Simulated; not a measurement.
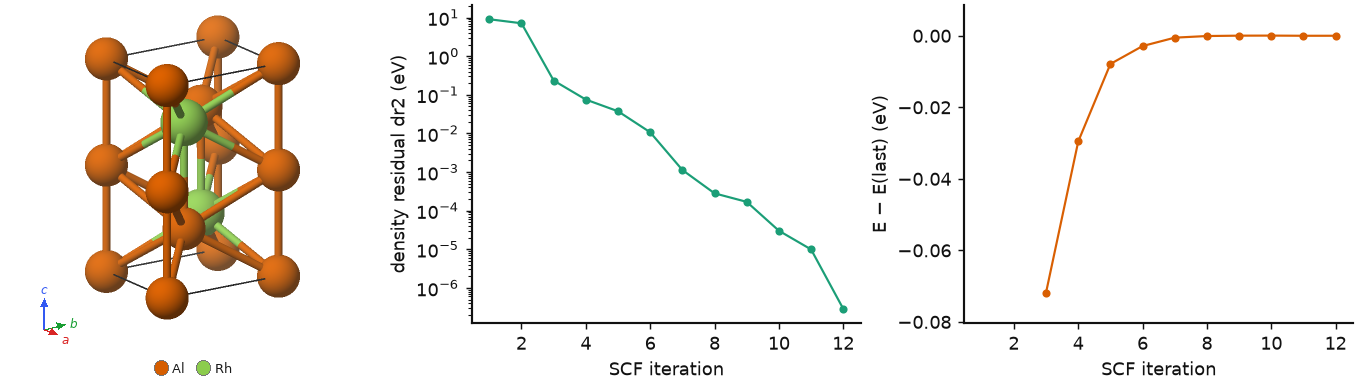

Beside the plot: the structure in its conventional cell.

The plot shows the SCF iterations of a calculation: density residual dr2, Harris–Foulkes energy less its last value. The first two energies lie far off the scale and aren't drawn.

Al2Rh (6 atoms in the cell), run with an electronic-structure code.

```
crystal:
  lattice:
    - [4.3317441846, 0.0, 0.0]
    - [-2.1658720923, 3.7514005065, 0.0]
    - [0.0, 0.0, 5.3435713232]
  atoms:
    - { symbol: Al, position: [0.3333333333, 0.6666666667, 0.75] }
    - { symbol: Al, position: [0.6666666667, 0.3333333333, 0.25] }
    - { symbol: Al, position: [0.0, 0.0, 0.0] }
    - { symbol: Al, position: [0.0, 0.0, 0.5] }
    - { symbol: Rh, position: [0.3333333333, 0.6666666667, 0.25] }
    - { symbol: Rh, position: [0.6666666667, 0.3333333333, 0.75] }
kpoints:
  mp_grid: { grid: [12, 12, 8] }
hamiltonian:
  xc: pbe
  pseudopotentials: { kind: nc }
scf:
  occupations: { method: gaussian, width: 0.1 }
  mixing: { algorithm: msr1, beta: 0.05, ndim: 2 }
output:
  forces: true
  eigenvalues: true
  stress: true
```

Run as:
```bash
dft run input.yaml --threads 1 --pin off --max-ram 2560MiB --backend cpu --events-out ev --progress --plain --runs-dir out
```

### How did this run end?

It was still iterating, at step 12, when the time limit ended it. The residual is still falling at the last step (down to 2.9 × 10⁻⁷). From the first spectrum the program read the system as a metal and chose the Kerker preconditioner.

The run behind this (6 atoms in its input) was stopped at its time limit after 86 s of wall time on one thread of Arm Neoverse V1, with a peak memory of 0.84 GiB. The host was shared, and the program was a development build.
